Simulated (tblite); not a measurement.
**Geometry relaxation, with input and output: C$_{2}$H$_{6}$S$_{2}$**

The run: geometry relaxation of C$_{2}$H$_{6}$S$_{2}$. Method and program: GFN2-xTB geometry optimisation, gas phase (tblite 0.8.0).

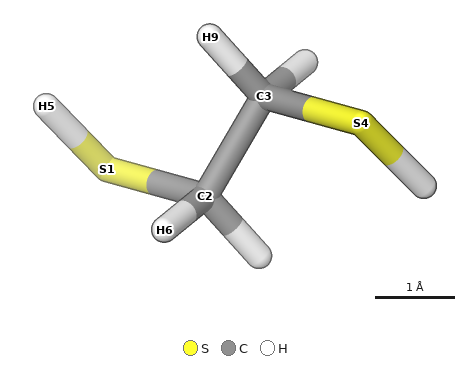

Fig. 1: The structure as given in the input (stick view, seen at a tilt; atoms are numbered from 1 in the order of the input).

## The input
```
{"job": {"xc": "GFN2-xTB", "basis": "xTB", "kind": "relax"}, "charge": 0, "multiplicity": 1}
S      1.992800    -0.703100     0.659600
C      0.402600    -0.592800    -0.252100
C     -0.399300     0.593300     0.242200
S     -1.985900     0.707400    -0.672600
H      2.510900     0.436700     0.193500
H      0.629200    -0.517800    -1.313400
H     -0.133700    -1.531100    -0.079400
H     -0.629000     0.521500     1.311500
H      0.138400     1.530600     0.073300
H     -2.517200    -0.439900    -0.185100
```

The first line tells a small driver script what to run in tblite; the rest is the geometry in Å.

Run on 1 CPU thread, shared host.

Command:
```bash
OMP_NUM_THREADS=1 python <driver script> task.json out
```

## Output
```
step      E/eV     max force
  0    -376.03611    0.480
  1    -376.04259    0.259
  2    -376.04729    0.192
  3    -376.04922    0.213
  4    -376.05277    0.115
  5    -376.05339    0.068
  6    -376.05378    0.045
  7    -376.05395    0.039
  8    -376.05395    0.039
  9    -376.05401    0.026
 10    -376.05412    0.035
 11    -376.05418    0.039
 12    -376.05429    0.032
 13    -376.05435    0.022
 14    -376.05439    0.019
 15    -376.05443    0.023
 16    -376.05446    0.018
 17    -376.05448    0.008
 18    -376.05448    0.006
 19    -376.05448    0.005
 20    -376.05448    0.005
 21    -376.05449    0.002
```

## Trajectory as extended XYZ (Å, eV, eV/Å), 12 frames, from step=0 to step=21
```
10
Properties=species:S:1:pos:R:3:forces:R:3 step=0 energy=-376.03611
S     1.9928   -0.7031    0.6596   -0.0950  -0.0500  -0.0580
C     0.4026   -0.5928   -0.2521    0.0650   0.0340   0.1510
C    -0.3993    0.5933    0.2422   -0.1140  -0.0390   0.1020
S    -1.9859    0.7074   -0.6726   -0.0540  -0.2810   0.2120
H     2.5109    0.4367    0.1935   -0.0730  -0.0870   0.0130
H     0.6292   -0.5178   -1.3134   -0.0200   0.0690  -0.0620
H    -0.1337   -1.5311   -0.0794    0.1790   0.1010   0.1000
H    -0.6290    0.5215    1.3115    0.0700  -0.0710  -0.1830
H     0.1384    1.5306    0.0733   -0.1640  -0.0780  -0.1130
H    -2.5172   -0.4399   -0.1851    0.2060   0.4030  -0.1610
10
Properties=species:S:1:pos:R:3:forces:R:3 step=1 energy=-376.04259
S     1.9915   -0.7038    0.6588   -0.0550  -0.0570  -0.0270
C     0.4035   -0.5923   -0.2500    0.0620   0.0680   0.0320
C    -0.4009    0.5927    0.2437   -0.0580  -0.0490  -0.0070
S    -1.9867    0.7034   -0.6695   -0.0010  -0.0840   0.1050
H     2.5098    0.4354    0.1936   -0.0660  -0.0740   0.0090
H     0.6290   -0.5168   -1.3142   -0.0370   0.0630   0.0150
H    -0.1311   -1.5297   -0.0780    0.1490   0.0530   0.1050
H    -0.6280    0.5204    1.3089    0.0410  -0.0710  -0.0500
H     0.1361    1.5295    0.0717   -0.1620  -0.0620  -0.1060
H    -2.5142   -0.4342   -0.1875    0.1260   0.2130  -0.0750
10
Properties=species:S:1:pos:R:3:forces:R:3 step=3 energy=-376.04922
S     1.9886   -0.7074    0.6574    0.0220  -0.0460   0.0190
C     0.4068   -0.5889   -0.2481    0.0100   0.0110  -0.0460
C    -0.4043    0.5897    0.2435    0.0040  -0.0250  -0.0320
S    -1.9863    0.7007   -0.6645    0.0410   0.1950  -0.0740
H     2.5059    0.4310    0.1942   -0.0310  -0.0400   0.0080
H     0.6268   -0.5128   -1.3137   -0.0260   0.0490   0.0160
H    -0.1219   -1.5265   -0.0716    0.0870  -0.0130   0.0790
H    -0.6255    0.5160    1.3063    0.0140  -0.0580   0.0620
H     0.1262    1.5263    0.0650   -0.1070   0.0130  -0.0820
H    -2.5075   -0.4234   -0.1910   -0.0160  -0.0880   0.0510
10
Properties=species:S:1:pos:R:3:forces:R:3 step=5 energy=-376.05339
S     1.9881   -0.7133    0.6576    0.0390  -0.0110   0.0140
C     0.4098   -0.5864   -0.2487   -0.0130  -0.0270  -0.0070
C    -0.4069    0.5863    0.2426    0.0150   0.0320   0.0170
S    -1.9843    0.7106   -0.6651   -0.0440   0.0230  -0.0190
H     2.5010    0.4247    0.1954    0.0200   0.0000   0.0120
H     0.6236   -0.5062   -1.3135    0.0010   0.0100  -0.0280
H    -0.1085   -1.5253   -0.0610    0.0050  -0.0650   0.0190
H    -0.6222    0.5084    1.3075    0.0060  -0.0150   0.0210
H     0.1112    1.5254    0.0539   -0.0060   0.0620  -0.0190
H    -2.5028   -0.4196   -0.1912   -0.0210  -0.0080  -0.0100
10
Properties=species:S:1:pos:R:3:forces:R:3 step=7 energy=-376.05395
S     1.9900   -0.7147    0.6582    0.0010   0.0000  -0.0130
C     0.4095   -0.5874   -0.2491   -0.0030  -0.0040   0.0090
C    -0.4065    0.5874    0.2431   -0.0030   0.0060  -0.0050
S    -1.9863    0.7131   -0.6660   -0.0140  -0.0240   0.0280
H     2.5015    0.4238    0.1963    0.0240   0.0020   0.0130
H     0.6231   -0.5048   -1.3147   -0.0040  -0.0090   0.0050
H    -0.1063   -1.5286   -0.0586    0.0100  -0.0160  -0.0020
H    -0.6214    0.5066    1.3087    0.0090   0.0060  -0.0120
H     0.1087    1.5286    0.0515   -0.0060   0.0190   0.0030
H    -2.5035   -0.4194   -0.1919   -0.0130   0.0220  -0.0260
10
Properties=species:S:1:pos:R:3:forces:R:3 step=9 energy=-376.05401
S     1.9900   -0.7147    0.6580    0.0030  -0.0010  -0.0100
C     0.4095   -0.5875   -0.2490   -0.0020  -0.0020   0.0040
C    -0.4066    0.5875    0.2430    0.0000   0.0040  -0.0050
S    -1.9865    0.7128   -0.6656   -0.0100  -0.0060   0.0180
H     2.5019    0.4239    0.1965    0.0220   0.0020   0.0120
H     0.6231   -0.5049   -1.3147   -0.0040  -0.0090   0.0060
H    -0.1062   -1.5288   -0.0586    0.0090  -0.0140  -0.0010
H    -0.6213    0.5067    1.3086    0.0080   0.0050  -0.0070
H     0.1086    1.5289    0.0515   -0.0080   0.0150   0.0020
H    -2.5036   -0.4191   -0.1923   -0.0180   0.0060  -0.0180
10
Properties=species:S:1:pos:R:3:forces:R:3 step=11 energy=-376.05418
S     1.9904   -0.7148    0.6570    0.0100  -0.0040   0.0000
C     0.4093   -0.5878   -0.2486    0.0020   0.0020  -0.0070
C    -0.4066    0.5880    0.2425    0.0030  -0.0030   0.0010
S    -1.9876    0.7123   -0.6638   -0.0010   0.0370  -0.0110
H     2.5043    0.4240    0.1978    0.0140  -0.0010   0.0090
H     0.6226   -0.5059   -1.3141   -0.0030  -0.0060  -0.0040
H    -0.1051   -1.5303   -0.0587    0.0080   0.0010   0.0050
H    -0.6204    0.5072    1.3078    0.0040   0.0040   0.0090
H     0.1078    1.5304    0.0517   -0.0120  -0.0030  -0.0050
H    -2.5057   -0.4185   -0.1942   -0.0240  -0.0280   0.0030
10
Properties=species:S:1:pos:R:3:forces:R:3 step=13 energy=-376.05435
S     1.9916   -0.7152    0.6556    0.0090  -0.0030   0.0040
C     0.4092   -0.5880   -0.2485    0.0090   0.0060  -0.0080
C    -0.4066    0.5883    0.2421   -0.0050  -0.0080   0.0070
S    -1.9892    0.7139   -0.6621   -0.0070   0.0110  -0.0040
H     2.5082    0.4241    0.2000    0.0020  -0.0040   0.0040
H     0.6218   -0.5075   -1.3140   -0.0010   0.0000  -0.0140
H    -0.1032   -1.5318   -0.0583    0.0030   0.0160   0.0110
H    -0.6191    0.5083    1.3076    0.0000   0.0000   0.0150
H     0.1059    1.5320    0.0514   -0.0060  -0.0170  -0.0120
H    -2.5097   -0.4194   -0.1966   -0.0040  -0.0020  -0.0030
10
Properties=species:S:1:pos:R:3:forces:R:3 step=15 energy=-376.05443
S     1.9928   -0.7157    0.6552   -0.0020   0.0000  -0.0010
C     0.4097   -0.5876   -0.2489    0.0050   0.0040   0.0000
C    -0.4071    0.5879    0.2424   -0.0070  -0.0040   0.0030
S    -1.9905    0.7153   -0.6614   -0.0040  -0.0170   0.0120
H     2.5104    0.4239    0.2015    0.0000  -0.0020   0.0020
H     0.6214   -0.5082   -1.3149    0.0000   0.0040  -0.0060
H    -0.1020   -1.5315   -0.0572    0.0010   0.0110   0.0080
H    -0.6184    0.5088    1.3085    0.0000  -0.0040   0.0020
H     0.1046    1.5316    0.0503    0.0000  -0.0090  -0.0090
H    -2.5120   -0.4198   -0.1981    0.0070   0.0190  -0.0110
10
Properties=species:S:1:pos:R:3:forces:R:3 step=17 energy=-376.05448
S     1.9933   -0.7160    0.6550   -0.0050   0.0010  -0.0030
C     0.4103   -0.5872   -0.2492   -0.0020   0.0000   0.0020
C    -0.4075    0.5874    0.2426    0.0010   0.0000  -0.0010
S    -1.9912    0.7155   -0.6606    0.0040  -0.0040   0.0060
H     2.5114    0.4237    0.2023    0.0010   0.0000   0.0010
H     0.6212   -0.5083   -1.3156   -0.0010   0.0050   0.0040
H    -0.1014   -1.5306   -0.0562    0.0000   0.0000   0.0040
H    -0.6180    0.5088    1.3091    0.0010  -0.0050  -0.0040
H     0.1038    1.5308    0.0493    0.0000   0.0000  -0.0050
H    -2.5128   -0.4193   -0.1993    0.0010   0.0030  -0.0030
10
Properties=species:S:1:pos:R:3:forces:R:3 step=19 energy=-376.05448
S     1.9931   -0.7160    0.6548    0.0000   0.0000   0.0000
C     0.4102   -0.5872   -0.2491   -0.0020  -0.0010   0.0000
C    -0.4076    0.5873    0.2426    0.0020   0.0010   0.0000
S    -1.9911    0.7154   -0.6602    0.0010   0.0050  -0.0020
H     2.5116    0.4236    0.2024    0.0000   0.0000   0.0000
H     0.6211   -0.5081   -1.3155   -0.0010   0.0030   0.0020
H    -0.1013   -1.5305   -0.0559   -0.0010  -0.0010   0.0020
H    -0.6179    0.5085    1.3090    0.0010  -0.0030   0.0000
H     0.1037    1.5307    0.0489    0.0000   0.0010  -0.0030
H    -2.5129   -0.4192   -0.1996   -0.0010  -0.0050   0.0010
10
Properties=species:S:1:pos:R:3:forces:R:3 step=21 energy=-376.05449
S     1.9930   -0.7160    0.6547    0.0020   0.0000   0.0010
C     0.4101   -0.5872   -0.2491    0.0000  -0.0010   0.0000
C    -0.4075    0.5873    0.2426    0.0000   0.0010   0.0000
S    -1.9911    0.7155   -0.6600   -0.0020   0.0010  -0.0010
H     2.5117    0.4236    0.2025   -0.0010   0.0000   0.0000
H     0.6209   -0.5078   -1.3153   -0.0010   0.0010  -0.0010
H    -0.1013   -1.5305   -0.0556   -0.0010  -0.0010   0.0000
H    -0.6177    0.5082    1.3090    0.0010   0.0000   0.0010
H     0.1037    1.5307    0.0485    0.0010   0.0010  -0.0010
H    -2.5130   -0.4193   -0.1998    0.0010  -0.0020  -0.0010
```

## Summary

- outcome: converged
- total energy: −376.0545 eV
- peak memory: 0.18 GiB

The GFN2-xTB geometry optimisation behind this (10 atoms in its input) needed 0.06 s (wall time) on one thread of Arm Neoverse V2. The machine was shared with other jobs.
